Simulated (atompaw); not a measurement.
Input of atompaw 4.2.0.5:

```
Cm 96
GGA-PBE scalarrelativistic loggrid 2001 logderivrange -6 5 276
7 7 6 5 0 0
7 0 1.75
7 1 0
6 2 1
5 3 7
0 0 0
c
c
c
c
c
v
v
c
c
c
c
v
v
c
c
c
v
c
v
3
3.00 2.30 2.45 1.85
n
n
y
0.7
n
y
1
n
custom rrkj vanderbiltortho besselshape
4 0 troulliermartins
1.65
1.85
1.80
2.70
3.00
3.00
1.90
1.90
```

Launched with:
```bash
atompaw < Cm.input > Cm.log
```

Functional and relativity: PBE, scalar-relativistic.

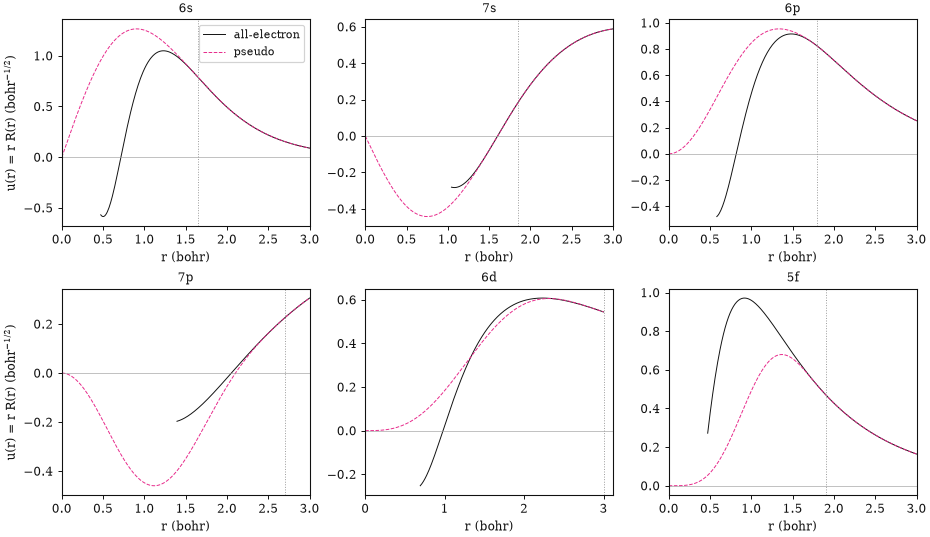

Partial waves u(r) = r R(r), all-electron (solid) and pseudo (dashed). Dotted lines mark the matching radii. The all-electron curves start outside the innermost oscillations, which aren't drawn.

Pseudo-waves: 6s has no node; 7s has a node at about 1.6 bohr; 6p has no node; 7p has a node at about 2.1 bohr; 6d has no node; 5f has no node. A node in 7s and 7p is allowed, since a lower shell of the same l is also in the valence.

* Cutoffs needed: 40 Ry and 70 Ry (the cutoffs, on a coarse ladder, from which the occupation-weighted sum of valence levels, in a spherical-Bessel basis at the reference potential, stays within 10 and 1 mRy of its value at 400 Ry)
* Ghost test: no ghost state below the valence levels in the s, p, d, f channels (spherical-Bessel basis up to 400 Ry, 20 bohr box)
* Lowest eigenvalue of the overlap operator: 0.068 (p channel)
* Overlap eigenvalues printed by atompaw (projector basis): 0.0175, 0.0863, 0.158, 0.508, 36.4, 47.1, 52.6, 108
* Share of each valence orbital outside the PAW sphere: 6s 0 %, 7s 70 %, 6p 2 %, 7p 94 %, 6d 43 %, 5f 1 %

The atompaw run behind this took 16 s on one thread (processor not recorded).
